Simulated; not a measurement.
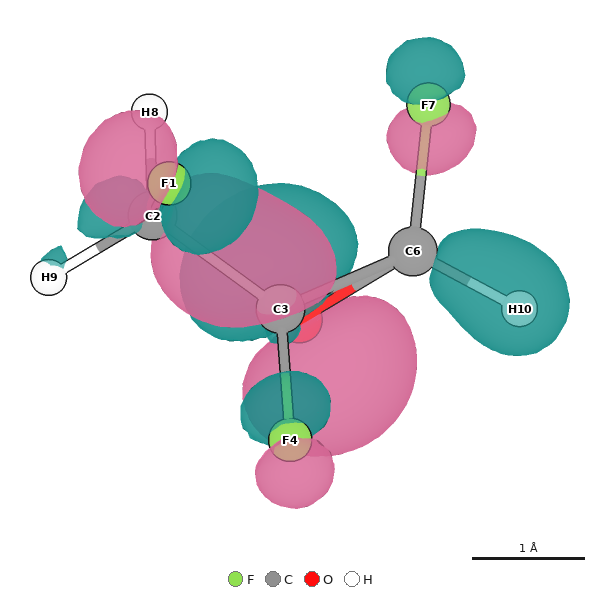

*C3H3F3O (SMILES FCC1(F)OC1F). The HOMO−1 at ±0.15 Å⁻³ᐟ² (teal and pink are the two phases), seen at a tilt.*

Geometry: PBE0-D4/def2-TZVP.

Method: RKS PBE0-D4/def2-TZVPP.

The calculation's input:

```
crystal:
  periodic: [false, false, false]
  atoms:
    - {symbol: F, position_ang: [-1.860125, 0.025176, 1.083540]}
    - {symbol: C, position_ang: [-1.108790, 0.560118, 0.067631]}
    - {symbol: C, position_ang: [-0.030786, -0.400679, -0.324789]}
    - {symbol: F, position_ang: [-0.516645, -1.575434, -0.766498]}
    - {symbol: O, position_ang: [1.009692, 0.121731, -1.102504]}
    - {symbol: C, position_ang: [1.332414, -0.359548, 0.168976]}
    - {symbol: F, position_ang: [1.706193, 0.577547, 1.054908]}
    - {symbol: H, position_ang: [-0.658059, 1.495357, 0.403063]}
    - {symbol: H, position_ang: [-1.758080, 0.743980, -0.793681]}
    - {symbol: H, position_ang: [1.967385, -1.239448, 0.212456]}
basis:
  gaussian: {orbitals: def2-TZVPP}
hamiltonian: {xc: pbe0, dispersion: d4}
output: {orbitals: {seedname: orbitals}}
```

Launched as:

```sh
dft run in.yaml --threads 4 --pin off --events-out ev --progress --plain --max-ram 10444MiB
```

> What is the character of this orbital?

By Hirshfeld shares it lies mainly on O5 (about 55 %), F1 (about 10 %), C3 (about 10 %), C6 (about 5 %) and C2 (about 5 %). Its energy is −9.82 eV.

Timing: the PBE0-D4/def2-TZVPP single point behind this (10 atoms in its input) took 8.1 s (wall time) on 4 threads of Intel Xeon at 2.5 GHz. The host was shared, so the time is rough. The program was a development build.
